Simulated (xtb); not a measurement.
# CH7BN2Si: geometry relaxation (part 1 of 3)

The run: geometry relaxation of CH7BN2Si, SMILES N#C[BH-]([NH3+])[SiH3]. Method and program: GFN2-xTB (xtb 6.7.1).

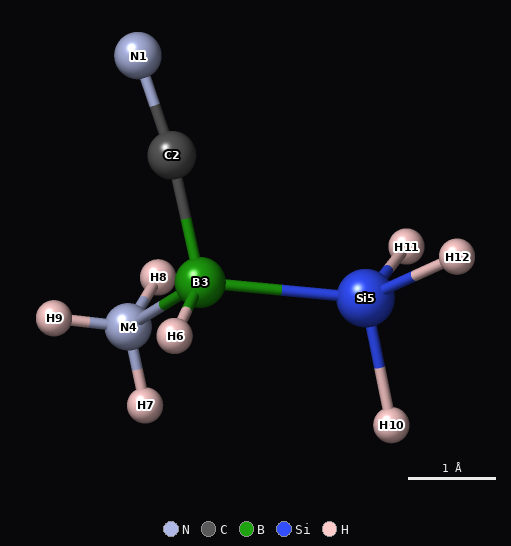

The starting structure (ball-and-stick view, seen at a tilt; atoms are numbered from 1 in the order of the input). Bond lengths as drawn: B–C 1.50 Å, B–H 1.12 Å, B–N 1.65 Å, B–Si 1.94 Å, C–N 1.22 Å, H–N 0.89 to 1.10 Å and H–Si 1.52 to 1.57 Å.

Input (start.xyz):
```
12

N     -2.91386000    -0.17928000     0.09090000
C     -1.73579000     0.06808000     0.25807000
B     -0.27715000     0.25204000     0.57909000
N      0.32386000    -1.28094000     0.65769000
Si     0.56687000     1.17644000    -0.90845000
H     -0.06880000     0.78673000     1.53980000
H      1.25244000    -1.24921000     0.80648000
H      0.17141000    -1.77859000    -0.31613000
H     -0.09566000    -1.62963000     1.36584000
H      2.07249000     1.18838000    -0.67626000
H      0.56092000     0.40742000    -2.23109000
H      0.14248000     2.63940000    -1.28364000
```

File xcontrol:
```
$opt
   hessian=lindh-d2
$end
```

Command:
```bash
xtb start.xyz --opt normal -c 0 --input xcontrol | tee run.log
```

Log:
```
* xtb version 6.7.1
   ID    Z sym.   atoms
    1    7 N      1, 4
    2    6 C      2
    3    5 B      3
    4   14 Si     5
    5    1 H      6-12

           -------------------------------------------------
          |                Calculation Setup                |
           -------------------------------------------------

          program call               : xtb start.xyz --opt normal -c 0 --input xcontrol
          coordinate file            : start.xyz
          omp threads                :                     1

           -------------------------------------------------
          |                 G F N 2 - x T B                 |
           -------------------------------------------------

      * Hamiltonian:
        H0-scaling (s, p, d)           1.850000    2.230000    2.230000
        zeta-weighting                 0.500000
      * Dispersion:
        s8                             2.700000
        a1                             0.520000
        a2                             5.000000
        s9                             5.000000
      * Repulsion:
        kExp                           1.500000    1.000000
        rExp                           1.000000
      * Coulomb:
        alpha                          2.000000
        third order                    shell-resolved
        anisotropic                    true
        a3                             3.000000
        a5                             4.000000
        cn-shift                       1.200000
        cn-exp                         4.000000
        max-rad                        5.000000

          ...................................................
          :                      SETUP                      :
          :.................................................:
          :  # basis functions                  33          :
          :  # atomic orbitals                  32          :
          :  # shells                           18          :
          :  # electrons                        28          :
          :  max. iterations                   250          :
          :  Hamiltonian                  GFN2-xTB          :
          :  restarted?                      false          :
          :  GBSA solvation                  false          :
          :  PC potential                    false          :
          :  electronic temp.          300.0000000     K    :
          :  accuracy                    1.0000000          :
          :  -> integral cutoff          0.2500000E+02      :
          :  -> integral neglect         0.1000000E-07      :
          :  -> SCF convergence          0.1000000E-05 Eh   :
          :  -> wf. convergence          0.1000000E-03 e    :
          :  Broyden damping             0.4000000          :
          :  net charge                          0          :
          :  unpaired electrons                  0          :
          ...................................................

 iter      E             dE          RMSdq      gap      omega  full diag
   1    -14.4702310 -0.144702E+02  0.823E+00    4.08       0.0  T
   2    -14.6015115 -0.131280E+00  0.536E+00    4.40       1.0  T
   3    -14.5666871  0.348244E-01  0.360E+00    3.96       1.0  T
   4    -14.5998629 -0.331758E-01  0.234E+00    3.90       1.0  T
   5    -14.6363542 -0.364913E-01  0.758E-01    3.83       1.0  T
   6    -14.6357748  0.579393E-03  0.278E-01    3.80       1.0  T
   7    -14.6366337 -0.858894E-03  0.135E-01    3.84       1.0  T
   8    -14.6366534 -0.196596E-04  0.687E-02    3.84       1.0  T
   9    -14.6366587 -0.528936E-05  0.376E-02    3.83       1.0  T
  10    -14.6366610 -0.237822E-05  0.702E-03    3.83       4.1  T
  11    -14.6366612 -0.160700E-06  0.230E-03    3.83      12.6  T
  12    -14.6366612 -0.406308E-08  0.822E-04    3.83      35.1  T
  13    -14.6366612 -0.218421E-08  0.692E-04    3.83      41.7  T

   *** convergence criteria satisfied after 13 iterations ***

         #    Occupation            Energy/Eh            Energy/eV
      -------------------------------------------------------------
         1        2.0000           -0.6965511             -18.9541
       ...           ...                  ...                  ...
         8        2.0000           -0.4477072             -12.1827
         9        2.0000           -0.4234725             -11.5233
        10        2.0000           -0.4154651             -11.3054
        11        2.0000           -0.4050257             -11.0213
        12        2.0000           -0.4017550             -10.9323
        13        2.0000           -0.3755173             -10.2183
        14        2.0000           -0.3481414              -9.4734 (HOMO)
        15                         -0.2074953              -5.6462 (LUMO)
        16                         -0.1894395              -5.1549
        17                         -0.1712209              -4.6592
        18                         -0.1548868              -4.2147
        19                         -0.1150660              -3.1311
       ...                                ...                  ...
        32                          0.9643379              26.2410
      -------------------------------------------------------------
                  HL-Gap            0.1406461 Eh            3.8272 eV
             Fermi-level           -0.2778184 Eh           -7.5598 eV

 SCC (total)                   0 d,  0 h,  0 min,  0.016 sec
 SCC setup                      ...        0 min,  0.000 sec (  0.961%)
 Dispersion                     ...        0 min,  0.000 sec (  0.615%)
 classical contributions        ...        0 min,  0.000 sec (  0.190%)
 integral evaluation            ...        0 min,  0.002 sec ( 11.666%)
 iterations                     ...        0 min,  0.009 sec ( 53.602%)
 molecular gradient             ...        0 min,  0.005 sec ( 31.731%)
 printout                       ...        0 min,  0.000 sec (  1.105%)

         :::::::::::::::::::::::::::::::::::::::::::::::::::::
         ::                     SUMMARY                     ::
         :::::::::::::::::::::::::::::::::::::::::::::::::::::
         :: total energy             -14.416453787490 Eh    ::
         :: gradient norm              0.318064985313 Eh/a0 ::
         :: HOMO-LUMO gap              3.827174247165 eV    ::
         ::.................................................::
         :: SCC energy               -14.636647240431 Eh    ::
         :: -> isotropic ES            0.063368257938 Eh    ::
         :: -> anisotropic ES          0.009183054779 Eh    ::
         :: -> anisotropic XC          0.020243338593 Eh    ::
         :: -> dispersion             -0.007726901989 Eh    ::
         :: repulsion energy           0.220193452941 Eh    ::
         :: add. restraining           0.000000000000 Eh    ::
         :: total charge              -0.000000000000 e     ::
         :::::::::::::::::::::::::::::::::::::::::::::::::::::

      -----------------------------------------------------------
     |                   =====================                   |
     |                        A N C O P T                        |
     |                   =====================                   |
     |               Approximate Normal Coordinate               |
     |                Rational Function Optimizer                |
      -----------------------------------------------------------
      -----------------------------------------------------------
     |                   =====================                   |
     |                        A N C O P T                        |
     |                   =====================                   |
     |               Approximate Normal Coordinate               |
     |                Rational Function Optimizer                |
      -----------------------------------------------------------

          ...................................................
          :                      SETUP                      :
          :.................................................:
          :   optimization level            normal          :
          :   max. optcycles                   200          :
          :   ANC micro-cycles                  20          :
          :   degrees of freedom                30          :
          :.................................................:
          :   RF solver                   davidson          :
          :   write xtbopt.log                true          :
          :   linear?                        false          :
          :   energy convergence         0.5000000E-05 Eh   :
          :   grad. convergence          0.1000000E-02 Eh/α :
          :   maxmium RF displ.          1.0000000          :
          :   Hlow (freq-cutoff)         0.1000000E-01      :
          :   Hmax (freq-cutoff)         5.0000000          :
          :   S6 in model hess.         20.0000000          :
          ...................................................

generating ANC from exact Hessian ...
Using Lindh-Hessian
 Shifting diagonal of input Hessian by    9.7119440169656599E-003
 Lowest  eigenvalues of input Hessian
    0.000000    0.000000    0.000000    0.000000    0.000000    0.000000
    0.010000    0.012329    0.014007    0.016820    0.017910    0.018591
    0.019211    0.022455    0.024513    0.031288    0.045549    0.062730
 Highest eigenvalues
    0.840369    0.986031    1.598248    1.626397    1.857696    2.151598

........................................................................
.............................. CYCLE    1 ..............................
........................................................................

 iter      E             dE          RMSdq      gap      omega  full diag
   1    -14.6366612 -0.146367E+02  0.105E-04    3.83       0.0  T
   2    -14.6366612 -0.205453E-10  0.548E-05    3.83     526.5  T
   3    -14.6366612 -0.132232E-10  0.475E-05    3.83     607.7  T
     SCC iter.                  ...        0 min,  0.003 sec
     gradient                   ...        0 min,  0.005 sec
 * total energy  :   -14.4164538 Eh     change       -0.3911886E-08 Eh
   gradient norm :     0.3180679 Eh/α   predicted     0.0000000E+00 (-100.00%)
   displ. norm   :     0.2867685 α      lambda       -0.7109144E-01
   maximum displ.:     0.1284174 α      in ANC's #22, #28, #18, ...

........................................................................
.............................. CYCLE    2 ..............................
........................................................................

 iter      E             dE          RMSdq      gap      omega  full diag
   1    -14.6736485 -0.146736E+02  0.644E-01    4.33       0.0  T
   2    -14.6739006 -0.252112E-03  0.405E-01    4.26       1.0  T
   3    -14.6738919  0.865662E-05  0.929E-02    4.27       1.0  T
   4    -14.6739276 -0.356480E-04  0.735E-02    4.25       1.0  T
   5    -14.6739359 -0.836587E-05  0.319E-02    4.26       1.0  T
   6    -14.6739357  0.243170E-06  0.192E-02    4.26       1.5  T
   7    -14.6739360 -0.317013E-06  0.684E-03    4.26       4.2  T
   8    -14.6739363 -0.319327E-06  0.252E-03    4.26      11.4  T
   9    -14.6739363 -0.126941E-07  0.631E-04    4.26      45.8  T
  10    -14.6739363 -0.312362E-09  0.202E-04    4.26     143.2  T
     SCC iter.                  ...        0 min,  0.006 sec
     gradient                   ...        0 min,  0.005 sec
 * total energy  :   -14.4564683 Eh     change       -0.4001455E-01 Eh
   gradient norm :     0.0544531 Eh/α   predicted    -0.3846886E-01 (  -3.86%)
   displ. norm   :     0.2597257 α      lambda       -0.6737158E-02
   maximum displ.:     0.1696867 α      in ANC's #9, #4, #18, ...

........................................................................
.............................. CYCLE    3 ..............................
........................................................................

 iter      E             dE          RMSdq      gap      omega  full diag
   1    -14.6745316 -0.146745E+02  0.557E-01    4.30       0.0  T
   2    -14.6745605 -0.288475E-04  0.368E-01    4.30       1.0  T
   3    -14.6744048  0.155647E-03  0.159E-01    4.30       1.0  T
   4    -14.6745720 -0.167192E-03  0.651E-02    4.31       1.0  T
   5    -14.6745781 -0.609678E-05  0.280E-02    4.31       1.0  T
   6    -14.6745812 -0.309908E-05  0.121E-02    4.31       2.4  T
   7    -14.6745816 -0.360018E-06  0.565E-03    4.31       5.1  T
   8    -14.6745816 -0.245528E-07  0.167E-03    4.31      17.3  T
   9    -14.6745816 -0.421913E-08  0.424E-04    4.31      68.1  T
  10    -14.6745816 -0.111363E-09  0.852E-05    4.31     338.8  T
     SCC iter.                  ...        0 min,  0.005 sec
     gradient                   ...        0 min,  0.005 sec
 * total energy  :   -14.4601388 Eh     change       -0.3670432E-02 Eh
   gradient norm :     0.0117204 Eh/α   predicted    -0.3595816E-02 (  -2.03%)
   displ. norm   :     0.0844428 α      lambda       -0.5547567E-03
   maximum displ.:     0.0373404 α      in ANC's #14, #5, #8, ...

........................................................................
.............................. CYCLE    4 ..............................
........................................................................
```

Timing: the xtb run behind this (12 atoms in its input) took 0.21 s of wall time on one thread of Intel Xeon at 2.5 GHz (Skylake/Cascade Lake). The host was shared, so the time is rough.
